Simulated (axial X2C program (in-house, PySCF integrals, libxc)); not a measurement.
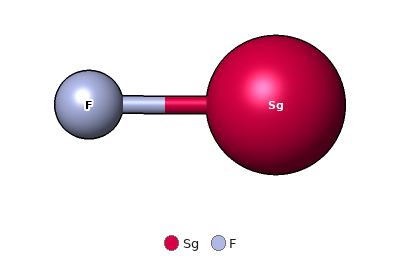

Fig. 1: The molecule at the reference distance of 1.968 Å.

SgF⁺: diatomic calculation in the non-relativistic limit

System: SgF⁺, single determinant with M_S = 2 and |Λ| = 0.
Method: r2SCAN, spin-free X2C-1e, speed of light times 100, Sg dyall-v2z, F dyall-v2z (cores contracted) (axial X2C program (in-house, PySCF integrals, libxc)).

### The input
```
{"zs": [106, 9], "q": 1, "bas": ["dyall-v2z", "dyall-v2z"], "levels": ["PBE0", "HF", "r2SCAN", "PBE50"], "cc": false, "r0": 2.07, "npts": 10, "nst": 2, "ntry": 6, "opt": {"cfac": 100}}
```

The line is the task of a batch: nuclear charges, charge, bases, the levels to run, a first guess of the distance and further settings. This report covers r2SCAN without spin-orbit coupling. The log is that of the reference distance 1.968 Å.

The run was one of a batch that the task file lists, launched with:
```bash
python <driver script> task.json out
```

### Output
```
spin-free X2C-1e  r2SCAN
basis functions 150  fitting functions 1055  grid points 5077
iter        total energy     max residual
   1     -36028.113813718     9.12e-02
   2     -36028.116488217     6.51e-03
   3     -36028.113831763     2.04e-02
   4     -36028.116548761     8.12e-03
   5     -36028.116985043     8.28e-04
   6     -36028.116991577     6.52e-05
   7     -36028.116991642     4.32e-05
   8     -36028.116991658     9.62e-06
   9     -36028.116991659     4.27e-06
converged
one-electron -49942.77318185  Coulomb 14218.94115921  exact exchange 0.00000000  xc functional -560.80684870  nuclear repulsion 256.52187968
```

### The points of the curve

| R (Å) | E (hartree) | dipole (D; origin at the first atom, positive when the second is positive) | highest filled (eV) | lowest empty (eV) |
| --- | --- | --- | --- | --- |
| 1.712 | −36028.064461 | −1.32 | −11.02 | −9.61 |
| 1.791 | −36028.095266 | −1.87 | −11.39 | −9.87 |
| 1.850 | −36028.108334 | −2.24 | −11.63 | −10.07 |
| 1.909 | −36028.115069 | −2.58 | −11.85 | −10.28 |
| 1.968 | −36028.116992 | −2.90 | −12.05 | −10.49 |
| 2.037 | −36028.114787 | −3.23 | −12.26 | −10.73 |
| 2.106 | −36028.109186 | −3.53 | −12.43 | −10.96 |
| 2.194 | −36028.098776 | −3.87 | −12.61 | −11.22 |
| 2.303 | −36028.083446 | −4.18 | −12.76 | −11.50 |
| 2.460 | −36028.060326 | −4.37 | −12.82 | −11.75 |

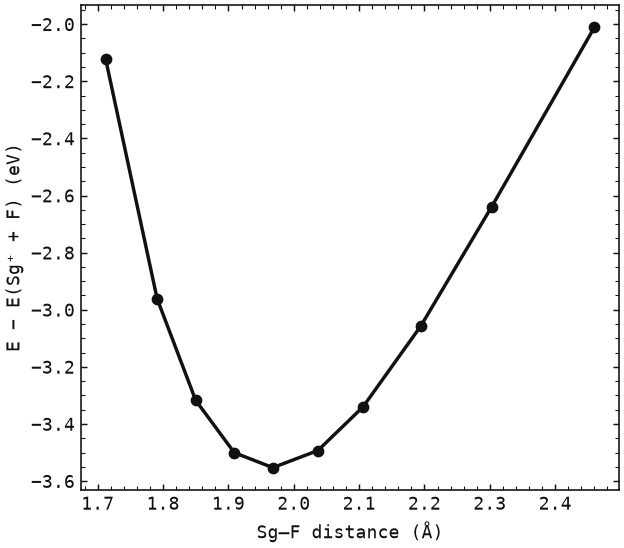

Fig. 2: Energy at 10 bond lengths, for one set of occupations held fixed; the line joins the points. A polynomial of degree 6 through 9 points gives rₑ = 1.967 Å, ωₑ = 653.4 cm⁻¹, ωₑxₑ = 2.6 cm⁻¹ and Bₑ = 0.2454 cm⁻¹. The minimum lies 3.55 eV below Sg⁺ + F, each computed as one determinant at the same level.

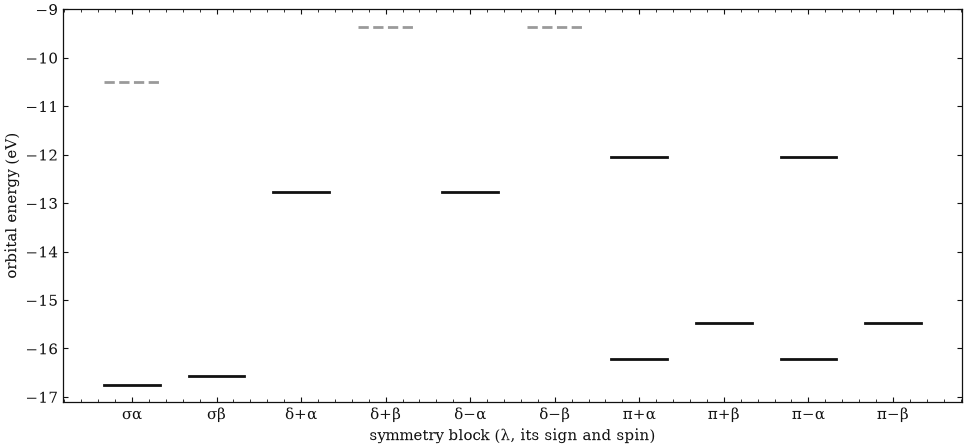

Fig. 3: Orbital energies near the frontier at 1.97 Å, filled (solid) and empty (dashed); a label such as π−α means λ = −1 and α spin. The highest filled orbital (π−α; 78 % Sg d, 19 % F p) lies at −12.05 eV, the lowest empty one (σα; 53 % Sg d, 34 % Sg s) at −10.49 eV.

### Results in brief

- outcome: converged
- bond length rₑ: 1.967 Å
- ωₑ: 653.4 cm⁻¹
- energy at the minimum: −36028.11699 hartree
- depth below the fragments: 3.55 eV
- largest ⟨S²⟩ along the curve: 6.15
- hardware: 1 thread of Arm Neoverse N1, 98 GiB of memory available, shared host
- wall time: 7.7 s

### Remarks

Limits: the speed of light is raised 100-fold, which removes relativity, so these aren't the values of the real molecule.
